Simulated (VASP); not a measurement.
# A VASP study of Li2Pt (LDA): structure first, properties next

Aim: relax Li2Pt, then compute properties on the relaxed cell. The steps: full relaxation (LDA), second relaxation, density, ELF and potential (LDA), band structure (LDA), total and projected DOS (LDA), vibrations at Γ (LDA), volume scan with LDA and fit for LDA. The start is a cell from a database of measured crystal structures.

Main program and level: VASP 6.6.1; LDA; plane waves and PAW (Li_sv, Pt).

## (1) The starting structure

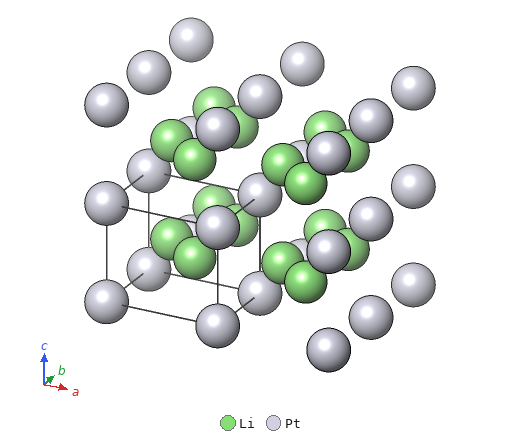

The cell as given, slightly off an axis (lithium green, platinum light grey). 2×2×2 cells are drawn. Some periodic images of atoms are drawn too.

As a file:

```cif
data_structure
_symmetry_space_group_name_H-M 'P 1'
_symmetry_Int_Tables_number 1
_cell_length_a 4.1860
_cell_length_b 4.1860
_cell_length_c 2.6610
_cell_angle_alpha 90.000
_cell_angle_beta 90.000
_cell_angle_gamma 120.000
_cell_volume 40.38
loop_
_atom_site_label
_atom_site_type_symbol
_atom_site_fract_x
_atom_site_fract_y
_atom_site_fract_z
_atom_site_occupancy
Li1 Li 0.33333 0.66667 0.50000 1
Li2 Li 0.66667 0.33333 0.50000 1
Pt3 Pt 0.00000 0.00000 0.00000 1
```

## (2) Full relaxation (LDA)

The start need not lie at this functional's minimum. ISIF = 3 frees volume, shape and positions, and EDIFFG sets the threshold on forces and stress at which the search stops. LDA, the lowest rung, knows the local density alone.

The input, INCAR:

```
SYSTEM = Li2Pt
PREC = Accurate
ENCUT = 650
EDIFF = 1E-06
NELM = 100
ISMEAR = 1
SIGMA = 0.2
LREAL = .FALSE.
ALGO = Normal
GGA = CA
NBANDS = 14
LASPH = .TRUE.
LORBIT = 11
LWAVE = .FALSE.
LCHARG = .FALSE.
KPAR = 2
IBRION = 2
NSW = 60
ISIF = 3
EDIFFG = -0.01
```

The input, POSCAR:

```
Li2Pt
1.0
    4.1860000000      0.0000000000      0.0000000000
   -2.0930000000      3.6251823402      0.0000000000
    0.0000000000      0.0000000000      2.6610000000
Li Pt
2 1
Direct
    0.3333333333      0.6666666667      0.5000000000
    0.6666666667      0.3333333333      0.5000000000
    0.0000000000      0.0000000000      0.0000000000
```

The input, KPOINTS:

```
Automatic mesh
0
Gamma
6 6 8
0 0 0
```

PAW data sets: Li_sv and Pt (LDA family, release 64).

Run with:

```bash
mpirun -np 2 vasp_std
```

The log of the run:

```text
[banner, memory and clock lines left out]
running    2 mpi-ranks, on    1 nodes
 distrk:  each k-point on    1 cores,    2 groups
 distr:  one band on    1 cores,    1 groups

 POSCAR found type information on POSCAR LiPt
 POSCAR found :  2 types and       3 ions
 LDA part: xc-table for (Slater(with rela. corr.)+CA(PZ))
 , standard interpolation
 POSCAR, INCAR and KPOINTS ok, starting setup
 FFT: planning ... GRIDC
 FFT: planning ... GRID_SOFT
 FFT: planning ... GRID
 WAVECAR not read
 entering main loop
       N       E                     dE             d eps       ncg     rms          rms(c)
DAV:   1     0.820187912445E+02    0.82019E+02   -0.82707E+03   988   0.138E+03
DAV:   2    -0.589356529645E+01   -0.87912E+02   -0.80152E+02  1102   0.275E+02
DAV:   3    -0.137890263688E+02   -0.78955E+01   -0.77436E+01  1860   0.544E+01
DAV:   4    -0.139219993423E+02   -0.13297E+00   -0.13283E+00  1102   0.986E+00
DAV:   5    -0.139250068756E+02   -0.30075E-02   -0.30073E-02  1438   0.110E+00    0.764E+00
DAV:   6    -0.134633132002E+02    0.46169E+00   -0.33969E+00  1082   0.154E+01    0.296E+00
DAV:   7    -0.132063561702E+02    0.25696E+00   -0.41073E-01  1058   0.596E+00    0.100E+00
DAV:   8    -0.131836387080E+02    0.22717E-01   -0.39350E-02  1246   0.140E+00    0.531E-01
DAV:   9    -0.131793103093E+02    0.43284E-02   -0.15449E-02  1308   0.101E+00    0.121E-01
DAV:  10    -0.131793521449E+02   -0.41836E-04   -0.23457E-04  1234   0.129E-01    0.232E-02
DAV:  11    -0.131793479342E+02    0.42107E-05   -0.18494E-05  1364   0.354E-02    0.405E-03
DAV:  12    -0.131793478515E+02    0.82741E-07   -0.51464E-07   872   0.615E-03
   1 F= -.13179348E+02 E0= -.13178314E+02  d E =-.131793E+02
 curvature:   0.00 expect dE= 0.000E+00 dE for cont linesearch  0.000E+00
 trial: gam= 0.00000 g(F)=  0.134E-47 g(S)=  0.623E-01 ort = 0.000E+00 (trialstep = 0.100E+01)
 search vector abs. value=  0.623E-01
 bond charge predicted
       N       E                     dE             d eps       ncg     rms          rms(c)
DAV:   1    -0.138460378983E+02   -0.66669E+00   -0.60560E+00   992   0.232E+01    0.561E+00
DAV:   2    -0.134320826163E+02    0.41396E+00   -0.28189E+00  1088   0.158E+01    0.315E+00
DAV:   3    -0.132259891332E+02    0.20609E+00   -0.31139E-01  1088   0.544E+00    0.962E-01
DAV:   4    -0.132162714295E+02    0.97177E-02   -0.35299E-02  1286   0.137E+00    0.338E-01
DAV:   5    -0.132157929110E+02    0.47852E-03   -0.95756E-03  1518   0.702E-01    0.748E-02
DAV:   6    -0.132158719758E+02   -0.79065E-04   -0.31304E-04  1194   0.135E-01    0.349E-02
DAV:   7    -0.132159127131E+02   -0.40737E-04   -0.24045E-05  1410   0.335E-02    0.945E-03
DAV:   8    -0.132159131487E+02   -0.43564E-06   -0.26660E-06  1368   0.121E-02
   2 F= -.13215913E+02 E0= -.13214673E+02  d E =-.365653E-01
[...]
3 F= -.13216630E+02 E0= -.13215364E+02  d E =-.372821E-01
[...]
4 F= -.13223330E+02 E0= -.13221574E+02  d E =-.669984E-02
 trial-energy change:   -0.006700  1 .order   -0.006781   -0.010583   -0.002979
 step:   1.4743(harm=  1.4335)  dis= 0.00000  next Energy=   -13.223966 (dE=-0.734E-02)
 bond charge predicted
       N       E                     dE             d eps       ncg     rms          rms(c)
DAV:   1    -0.132296585704E+02   -0.63286E-02   -0.20674E-01  1028   0.406E+00    0.433E-01
DAV:   2    -0.132249553787E+02    0.47032E-02   -0.12667E-02  1116   0.113E+00    0.229E-01
DAV:   3    -0.132241841496E+02    0.77123E-03   -0.11622E-03  1152   0.326E-01    0.112E-01
DAV:   4    -0.132239120352E+02    0.27211E-03   -0.61836E-04  1076   0.172E-01    0.200E-02
DAV:   5    -0.132239142566E+02   -0.22214E-05   -0.32067E-05  1226   0.439E-02    0.818E-03
DAV:   6    -0.132239141041E+02    0.15251E-06   -0.14872E-06   914   0.113E-02
   5 F= -.13223914E+02 E0= -.13222132E+02  d E =-.728416E-02
 curvature:  -0.82 expect dE=-0.418E-05 dE for cont linesearch -0.235E-05
 trial: gam= 0.00000 g(F)=  0.418E-48 g(S)=  0.508E-05 ort =-0.184E-03 (trialstep = 0.112E+01)
 search vector abs. value=  0.508E-05
 reached required accuracy - stopping structural energy minimisation
```

Elapsed: 17 s, on 2 MPI ranks of Intel Xeon 6975P-C (Granite Rapids), shared host; peak memory 0.33 GiB; 34 s of CPU time.

The logs omit lines about the potential files and the build; timing stands in the text.

Parts of OUTCAR (step 2):

```text
ion  position               nearest neighbor table
   1  0.333  0.667  0.500-   2 2.42   2 2.42   2 2.42   3 2.76   3 2.76   3 2.76   3 2.76   3 2.76
                             3 2.76
   2  0.667  0.333  0.500-   1 2.42   1 2.42   1 2.42   3 2.76   3 2.76   3 2.76   3 2.76   3 2.76
                             3 2.76
   3  0.000  0.000  0.000-   1 2.76   2 2.76   1 2.76   2 2.76   1 2.76   1 2.76   2 2.76   2 2.76
                             2 2.76   2 2.76   1 2.76   1 2.76

  LATTYP: Found a hexagonal cell.
 ALAT       =     4.1860000000
 C/A-ratio  =     0.6356903966

 Subroutine GETGRP returns: Found 24 space group operations
 (whereof 24 operations were pure point group operations)

The static configuration has the point symmetry D_6h.

 Found     35 irreducible k-points:

   k-points           NKPTS =     35   k-points in BZ     NKDIM =     35   number of bands    NBANDS=     14

   dimension x,y,z NGX =    36 NGY =   36 NGZ =   24
   dimension x,y,z NGXF=    72 NGYF=   72 NGZF=   48

   ENCUT  =  650.0 eV  47.77 Ry    6.91 a.u.   8.70  8.70  5.53*2*pi/ulx,y,z

   NELECT =      16.0000    total number of electrons

 k-points in reciprocal lattice and weights: Automatic mesh
   0.00000000  0.00000000  0.00000000       0.003
   0.16666667  0.00000000  0.00000000       0.021
   0.33333333  0.00000000  0.00000000       0.021
   0.50000000  0.00000000  0.00000000       0.010
   0.16666667  0.16666667  0.00000000       0.021
   0.33333333  0.16666667  0.00000000       0.042
   0.33333333  0.33333333  0.00000000       0.007
   0.00000000  0.00000000  0.12500000       0.007
   0.16666667  0.00000000  0.12500000       0.042
[...]
0.33333333  0.16666667  0.50000000       0.042
   0.33333333  0.33333333  0.50000000       0.007

 average (electrostatic) potential at core
       1 -61.6699       2 -61.6699       3 -67.7287

 E-fermi :   5.5919

 k-point     1 :       0.0000    0.0000    0.0000
  band No.  band energies     occupation
    ...
      4       1.1816      2.00000
      5       2.1936      2.00000
      6       2.1936      2.00000
      7       5.0173      2.00037
      8       5.0173      2.00037
      9       9.9279      0.00000
     10       9.9279      0.00000
     11      12.6026      0.00000
     12      12.6026      0.00000
     13      15.3933      0.00000
    ...

 k-point     2 :       0.1667    0.0000    0.0000
  band No.  band energies     occupation
    ...
      4       1.2927      2.00000
      5       2.2048      2.00000
      6       2.4081      2.00000
      7       4.9709      2.00010
      8       5.0086      2.00030
      9       8.1194     -0.00000
     10       8.6943     -0.00000
     11      13.6092      0.00000
     12      14.1436      0.00000
     13      15.9899      0.00000
    ...

 k-point     3 :       0.3333    0.0000    0.0000
  band No.  band energies     occupation
    ...
      5       2.4654      2.00000
      6       2.9605      2.00000
      7       4.8814      2.00001
      8       4.9912      2.00018
      9       5.6491      0.53765
     10       7.0798     -0.00000
     11      14.0953      0.00000
     12      16.7308      0.00000
     13      17.4024      0.00000
     14      18.9007      0.00000

  Total        0.0019413      0.0019413     -0.0175626      0.0000000      0.0000000      0.0000000
  in kB        0.0828289      0.0828289     -0.7493225      0.0000000      0.0000000      0.0000000
  external PRESSURE =      -0.1945549 kB  Pullay stress =       0.0000000 kB

  energy-cutoff  :      650.00
  volume of cell :       37.55
      direct lattice vectors                 reciprocal lattice vectors
     4.045732516  0.000000000  0.000000000     0.247174027  0.142705991 -0.000000000
    -2.022866258  3.503707136 -0.000000000     0.000000000  0.285411983 -0.000000000
    -0.000000000  0.000000000  2.649147235     0.000000000  0.000000000  0.377479963

 POSITION                                       TOTAL-FORCE (eV/Angst)
 -----------------------------------------------------------------------------------
     -0.00000      2.33580      1.32457        -0.000000      0.000000      0.000000
      2.02287      1.16790      1.32457         0.000000     -0.000000      0.000000
      0.00000      0.00000     -0.00000         0.000000      0.000000      0.000000
 -----------------------------------------------------------------------------------
    total drift:                                0.000000      0.000000     -0.000000

  FREE ENERGIE OF THE ION-ELECTRON SYSTEM (eV)
  ---------------------------------------------------
  free  energy   TOTEN  =       -13.2239141041 eV

  energy  without entropy=      -13.2185678495  energy(sigma->0) =      -13.22213202

 reached required accuracy - stopping structural energy minimisation

 total charge
# of ion       s       p       d       tot
------------------------------------------
    1        2.041   0.094   0.000   2.136
    2        2.041   0.094   0.000   2.136
    3        0.802   0.391   8.186   9.378
--------------------------------------------------
tot          4.885   0.580   8.186  13.650

[... 3 further parts left out ...]
```

The k-mesh is coarse for a metal. The run keeps the 24 symmetry operations of its start, so it cannot find a distortion of lower symmetry.

The steps of the relaxation:

```
step  energy less that of the first step (eV)  largest force (eV/Å)  pressure (GPa)  volume (Å³)
   1                                   0.0000                0.0000           -4.47        40.38
   2                                  -0.0366                0.0000           -0.48        38.22
   3                                  -0.0373                0.0000            0.21        37.91
   4                                  -0.0440                0.0000            0.03        37.66
   5                                  -0.0446                0.0000           -0.02        37.55
```

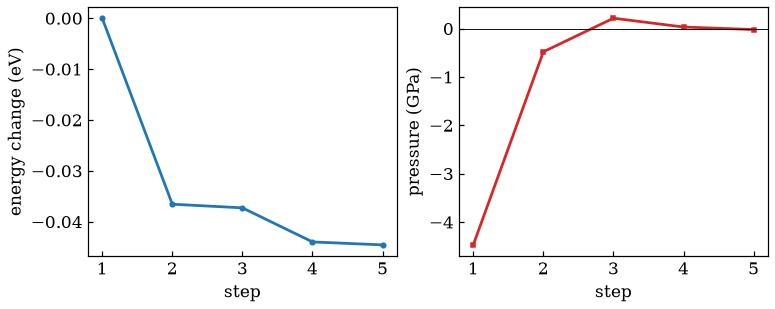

Energy and pressure along the relaxation.

```
conventional cell, symmetrised  before  after  change
                         a (Å)   4.186  4.046  -3.4 %
                         b (Å)   4.186  4.046  -3.4 %
                         c (Å)   2.661  2.649  -0.4 %
              volume (Å³/atom)   13.46  12.52  -7.0 %
```

Final coordinates:

```cif
data_structure
_symmetry_space_group_name_H-M 'P 1'
_symmetry_Int_Tables_number 1
_cell_length_a 4.0457
_cell_length_b 4.0457
_cell_length_c 2.6491
_cell_angle_alpha 90.000
_cell_angle_beta 90.000
_cell_angle_gamma 120.000
_cell_volume 37.55
loop_
_atom_site_label
_atom_site_type_symbol
_atom_site_fract_x
_atom_site_fract_y
_atom_site_fract_z
_atom_site_occupancy
Li1 Li 0.33333 0.66667 0.50000 1
Li2 Li 0.66667 0.33333 0.50000 1
Pt3 Pt 0.00000 0.00000 0.00000 1
```

Numbers from this step:

| Property | Result |
| --- | --- |
| electrons | 16 |
| bands | 14 |
| irreducible k points | 35 |
| symmetry operations | 24 |
| free energy (TOTEN) | -13.22 eV |
| energy at zero smearing | -13.22 eV |
| Fermi energy | 5.592 eV |
| pressure | -0.01946 GPa |
| metallic | yes |
| SCF cycles over all ionic steps | 39 |

It ends with forces that vanish by symmetry and a pressure of -0.02 GPa. The volume lies -7.0 % from that of the database's start, which holds the thermal and zero-point expansion of its experiment. LDA is known to overbind.

## (3) Second relaxation

The basis stayed that of the start cell while the cell moved. A rerun from the cell reached resets it; the error of the finite cutoff stays.

INCAR is that of step 2.

The input, POSCAR:

```
Li2Pt
1.0
    4.0457325160      0.0000000000      0.0000000000
   -2.0228662580      3.5037071357      0.0000000000
    0.0000000000      0.0000000000      2.6491472347
Li Pt
2 1
Direct
    0.3333333333      0.6666666667      0.5000000000
    0.6666666667      0.3333333333      0.5000000000
    0.0000000000      0.0000000000      0.0000000000
```

KPOINTS is that of step 2.

Run with:

```bash
mpirun -np 2 vasp_std
```

The log of the run:

```text
[... set-up lines as in an earlier step ...]
 entering main loop
       N       E                     dE             d eps       ncg     rms          rms(c)
DAV:   1     0.810235581630E+02    0.81024E+02   -0.83371E+03   988   0.137E+03
DAV:   2    -0.617187175213E+01   -0.87195E+02   -0.79306E+02  1162   0.276E+02
DAV:   3    -0.138800433536E+02   -0.77082E+01   -0.75523E+01  1830   0.544E+01
DAV:   4    -0.140081440093E+02   -0.12810E+00   -0.12785E+00  1134   0.968E+00
DAV:   5    -0.140110991321E+02   -0.29551E-02   -0.29551E-02  1396   0.994E-01    0.799E+00
DAV:   6    -0.134313084615E+02    0.57979E+00   -0.28986E+00  1052   0.150E+01    0.245E+00
DAV:   7    -0.132434933780E+02    0.18782E+00   -0.32024E-01  1034   0.537E+00    0.103E+00
DAV:   8    -0.132224869714E+02    0.21006E-01   -0.29387E-02  1280   0.118E+00    0.454E-01
DAV:   9    -0.132195423834E+02    0.29446E-02   -0.11382E-02  1274   0.895E-01    0.109E-01
DAV:  10    -0.132195775138E+02   -0.35130E-04   -0.19872E-04  1252   0.124E-01    0.220E-02
DAV:  11    -0.132195734378E+02    0.40760E-05   -0.21528E-05  1306   0.444E-02    0.293E-03
DAV:  12    -0.132195733398E+02    0.98044E-07   -0.45241E-07   756   0.701E-03
   1 F= -.13219573E+02 E0= -.13217792E+02  d E =-.132196E+02
 curvature:   0.00 expect dE= 0.000E+00 dE for cont linesearch  0.000E+00
 trial: gam= 0.00000 g(F)=  0.121E-48 g(S)=  0.316E-05 ort = 0.000E+00 (trialstep = 0.100E+01)
 search vector abs. value=  0.316E-05
 reached required accuracy - stopping structural energy minimisation
```

Run time: 5.6 s. Hardware: 2 MPI ranks; peak memory 0.31 GiB.

OUTCAR, selected parts (step 3):

```text
  LATTYP: Found a hexagonal cell.
 ALAT       =     4.0457325160
 C/A-ratio  =     0.6548003913

The static configuration has the point symmetry D_6h.

 Found     35 irreducible k-points:

   ENCUT  =  650.0 eV  47.77 Ry    6.91 a.u.   8.41  8.41  5.51*2*pi/ulx,y,z

   NELECT =      16.0000    total number of electrons

 E-fermi :   5.5930

 k-point     1 :       0.0000    0.0000    0.0000
  band No.  band energies     occupation
    ...
      4       1.1826      2.00000
      5       2.1940      2.00000
      6       2.1940      2.00000
      7       5.0179      2.00037
      8       5.0179      2.00037
      9       9.9280      0.00000
     10       9.9280      0.00000
     11      12.6026      0.00000
     12      12.6026      0.00000
     13      15.3966      0.00000
    ...

 k-point     2 :       0.1667    0.0000    0.0000
  band No.  band energies     occupation
    ...
      4       1.2937      2.00000
      5       2.2053      2.00000
      6       2.4085      2.00000
      7       4.9715      2.00010
      8       5.0092      2.00029
      9       8.1201     -0.00000
     10       8.6944     -0.00000
     11      13.6103      0.00000
     12      14.1436      0.00000
     13      15.9925      0.00000
    ...

  Total        0.0045737      0.0045737     -0.0124335      0.0000000      0.0000000      0.0000000
  in kB        0.1951393      0.1951393     -0.5304867      0.0000000      0.0000000      0.0000000
  external PRESSURE =      -0.0467360 kB  Pullay stress =       0.0000000 kB

  energy-cutoff  :      650.00
  volume of cell :       37.55
      direct lattice vectors                 reciprocal lattice vectors
     4.045732516  0.000000000  0.000000000     0.247174027  0.142705991  0.000000000
    -2.022866258  3.503707136  0.000000000     0.000000000  0.285411983  0.000000000
     0.000000000  0.000000000  2.649147235     0.000000000  0.000000000  0.377479963

 POSITION                                       TOTAL-FORCE (eV/Angst)
 -----------------------------------------------------------------------------------
     -0.00000      2.33580      1.32457        -0.000000     -0.000000     -0.000000
      2.02287      1.16790      1.32457         0.000000      0.000000      0.000000
      0.00000      0.00000      0.00000        -0.000000      0.000000     -0.000000
 -----------------------------------------------------------------------------------
    total drift:                                0.000000      0.000000     -0.000000

  FREE ENERGIE OF THE ION-ELECTRON SYSTEM (eV)
  ---------------------------------------------------
  free  energy   TOTEN  =       -13.2195733398 eV

  energy  without entropy=      -13.2142302921  energy(sigma->0) =      -13.21779232

 total charge
# of ion       s       p       d       tot
------------------------------------------
    1        2.041   0.094   0.000   2.136
    2        2.041   0.094   0.000   2.136
    3        0.802   0.391   8.186   9.378
--------------------------------------------------
tot          4.884   0.580   8.186  13.650

[... 4 parts as in an earlier step ...]

[... 7 further parts left out ...]
```

CONTCAR:

```
Li2Pt
   1.00000000000000
     4.0457325160000002    0.0000000000000000    0.0000000000000000
    -2.0228662580000001    3.5037071357000000    0.0000000000000000
     0.0000000000000000    0.0000000000000000    2.6491472347000000
  Li              Pt
     2     1
Direct
     0.3333333332999970    0.6666666667000030    0.5000000000000000
     0.6666666667000030    0.3333333332999970    0.5000000000000000
     0.0000000000000000    0.0000000000000000    0.0000000000000000
```

Little changed from the start: no atom moved by 0.005 Å and no cell edge by 0.1 %.

This step gave:

| Item | Value |
| --- | --- |
| Fermi energy | 5.593 eV |
| pressure | -0.004674 GPa |
| SCF cycles over all ionic steps | 12 |

It ends with forces that vanish by symmetry and a pressure of 0.00 GPa. The volume moved by under 0.01 %: the run met its threshold at the first step.

(Continued in part 2 of 4.)

[Lines on the potential files, build, host, timing and source positions are cut from VASP's logs without a mark.]

[Logs are printed without paths, hosts, clocks, repeated set-up lines and the standing remarks that a program may print on its own settings, such as how far it seeks lower states.]

[Hosts, paths, dates, database ids (printed as entryN), source tags and the programs' standing remarks are cut or masked in the printed files.]

[A measured line is paired with the nearest computed mode of its activity, which favours agreement.]

[In band tables of VASP the shares of atoms and orbitals are scaled to a sum of 1 inside the atoms' spheres.]
